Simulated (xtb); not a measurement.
**Energy and gradient calculation, with input and output: SiN2H4ClF**

System: SiN2H4ClF, SMILES N[Si](N)(F)Cl.
Method: GFN-FF (xtb 6.7.1).

The geometry comes from this level: PBE0-D4/def2-TZVP.

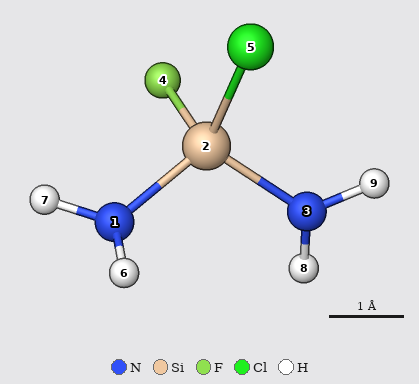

Fig. 1: The structure (ball-and-stick view, seen at a tilt; atoms are numbered from 1 in the order of the input). Bond lengths as drawn: Cl–Si 2.05 Å, F–Si 1.59 Å, H–N 1.01 Å and N–Si 1.68 to 1.69 Å.

**The input (start.xyz)**
```
9

N     -1.10340     0.51260    -0.80240
Si     0.41370    -0.00790    -0.27610
N      0.27820    -0.67790     1.26290
F      0.92170    -0.98230    -1.42920
Cl     1.89030     1.41110    -0.12700
H     -1.65580     1.13170    -0.23310
H     -1.28740     0.63450    -1.78450
H     -0.42390    -1.36770     1.47190
H      1.05500    -0.70040     1.90050
```

**File xcontrol**
```
$chrg 0
$spin 0
$end
```

Command:
```bash
xtb start.xyz --gff -I xcontrol --grad --parallel 1 > start.out
```

**What the program printed**
```
* xtb version 6.7.1
   ID    Z sym.   atoms
    1    7 N      1, 3
    2   14 Si     2
    3    9 F      4
    4   17 Cl     5
    5    1 H      6-9

           -------------------------------------------------
          |                Calculation Setup                |
           -------------------------------------------------

          program call               : xtb start.xyz --gff -I xcontrol --grad --parallel 1
          coordinate file            : start.xyz
          omp threads                :                     1

          ==================== Thresholds ====================
          CN  :   150.00000
          rep :   500.00000
          disp:  2500.00000
          HB1 :   250.00000
          HB2 :   450.00000

          Pauling EN used:
          Z : 1  EN :  2.20
          Z : 7  EN :  3.04
          Z : 9  EN :  3.98
          Z :14  EN :  1.90
          Z :17  EN :  3.16
          electric field strengths (au): 0.000

           -------------------------------------------------
          |           Force Field Initialization            |
           -------------------------------------------------

          distances ...
          ----------------------------------------
          generating topology and atomic info file ...
          pair mat ...
          computing topology distances matrix with Floyd-Warshall algo ...
          making topology EEQ charges ...
          #fragments for EEQ constrain: 1
          ----------------------------------------
          generating topology and atomic info file ...
          pair mat ...
          computing topology distances matrix with Floyd-Warshall algo ...
          making topology EEQ charges ...
          #fragments for EEQ constrain: 1
          rings ...
          # BATM   32
          # H in HB   4

  atom   neighbors  erfCN metchar sp-hybrid imet pi  qest     coordinates
    1  N       3    2.79   0.00         3    0    0  -0.354   -2.085124    0.968674   -1.516316
    2  Si      4    3.49   0.01         3    0    0   0.485    0.781780   -0.014929   -0.521753
    3  N       3    2.79   0.00         3    0    0  -0.354    0.525722   -1.281045    2.386535
    4  F       1    0.98   0.00         0    0    0  -0.332    1.741761   -1.856278   -2.700797
    5  Cl      1    0.97   0.00         0    0    0  -0.131    3.572149    2.666593   -0.239995
    6  H       1    0.98   0.00         0    0    0   0.172   -3.129009    2.138603   -0.440495
    7  H       1    0.98   0.00         0    0    0   0.172   -2.432833    1.199031   -3.372216
    8  H       1    0.98   0.00         0    0    0   0.172   -0.801055   -2.584578    2.781488
    9  H       1    0.98   0.00         0    0    0   0.172    1.993661   -1.323564    3.591424

          #atoms :   9
          #bonds :   8
          #angl  :   12
          #tors  :   14
          #nmol  :   1
          #optfrag :   1
           -------------------------------------------------
          |                   G F N - F F                   |
          |          A general generic force-field          |
          |                  Version 1.0.3                  |
           -------------------------------------------------
          Number of HB bonds (bound hydrogen)     72
          Number of HB bonds (unbound hydrogen)   72
          Number of XB bonds                      0

 E+G (total)                   0 d,  0 h,  0 min,  0.000 sec
 distance/D3 list               ...        0 min,  0.000 sec (  0.849%)
 non bonded repulsion           ...        0 min,  0.000 sec ( 13.794%)
 dCN                            ...        0 min,  0.000 sec (  8.164%)
 EEQ energy and q               ...        0 min,  0.000 sec (  9.933%)
 D3                             ...        0 min,  0.000 sec ( 10.530%)
 EEQ gradient                   ...        0 min,  0.000 sec (  4.863%)
 bonds                          ...        0 min,  0.000 sec (  7.896%)
 bend and torsion               ...        0 min,  0.000 sec ( 13.175%)
 bonded ATM                     ...        0 min,  0.000 sec (  5.279%)
 HB/XB (incl list setup)        ...        0 min,  0.000 sec ( 19.937%)

         :::::::::::::::::::::::::::::::::::::::::::::::::::::
         ::                     SUMMARY                     ::
         :::::::::::::::::::::::::::::::::::::::::::::::::::::
         :: total energy              -1.056237522430 Eh    ::
         :: gradient norm              0.055745540997 Eh/a0 ::
         ::.................................................::
         :: bond energy               -1.050705912014 Eh    ::
         :: angle energy               0.021814004308 Eh    ::
         :: torsion energy             0.002107969080 Eh    ::
         :: repulsion energy           0.069600076696 Eh    ::
         :: electrostat energy        -0.094867232609 Eh    ::
         :: dispersion energy         -0.004117943733 Eh    ::
         :: HB energy                 -0.000000036521 Eh    ::
         :: XB energy                  0.000000000000 Eh    ::
         :: bonded atm energy         -0.000068447637 Eh    ::
         :: external energy            0.000000000000 Eh    ::
         :: add. restraining           0.000000000000 Eh    ::
         :: total charge              -0.000000000000 e     ::
         :::::::::::::::::::::::::::::::::::::::::::::::::::::

           -------------------------------------------------
          |                Property Printout                |
           -------------------------------------------------

molecular dipole:
                 x           y           z       tot (Debye)
 q only:       -0.894       0.209       0.747       3.009

           -------------------------------------------------
          | TOTAL ENERGY               -1.056237522430 Eh   |
          | GRADIENT NORM               0.055745540997 Eh/α |
           -------------------------------------------------
########################################################################
[WARNING] Runtime exception occurred
-1- gfnff_setup: Could not read topology file.
########################################################################

------------------------------------------------------------------------
------------------------------------------------------------------------
 total:
 *  cpu-time:     0 d,  0 h,  0 min,  0.002 sec
 * ratio c/w:     0.999 speedup
 SCF:
 *  cpu-time:     0 d,  0 h,  0 min,  0.000 sec
 * ratio c/w:     0.995 speedup
```

**Standard error**
```
normal termination of xtb
```

**Summary**

```tsv
quantity	value
outcome	converged
total energy	−1.056238 hartree
dispersion energy	−0.004118 hartree
largest force	1.648 eV/Å
dipole moment	3.01 D
hardware	1 thread of AMD EPYC (Zen 5), 16 GiB of memory available, shared host
peak memory	0.069 GiB
```
